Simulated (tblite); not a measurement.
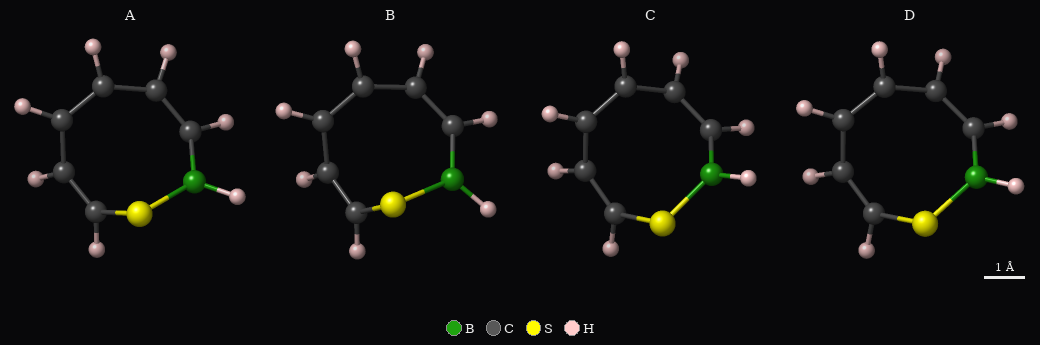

4 geometries from one relaxation of C6H7BS, in shuffled order. Style: ball-and-stick. Shown face on.

Level of theory: GFN2-xTB geometry optimisation, gas phase in tblite 0.8.0. 

> Put them in the order of the run, from the start to the converged end.

B, A, D, C. They are steps 0, 22, 34, 78, at +56.5 kJ/mol, +20.6 kJ/mol, +7.02 kJ/mol relative to the last. The energy falls by 56.5 kJ/mol in 78 geometry steps. An H atom moves most after the best rigid fit: 1.34 Å. By element the largest moves are H 1.34 Å, S 0.74 Å, C 0.31 Å, B 0.24 Å. Some distances before and after: B–S 1.877 → 1.758 Å, C–C 1.491 → 1.467 Å, C–C 1.338 → 1.323 Å, C–H 1.073 → 1.086 Å. Bond angles that change, for instance: B–S–C 90.7° → 105.9°, S–C–H 119.2° → 112.0°, C–C–C 121.7° → 126.9°. Groups turn about B–S by about 65°, B–C by about 55°, C–S by about 25°. Cost: 1.6 s on 1 thread of Intel(R) Xeon(R) Processor @ 2.50GHz (shared host).
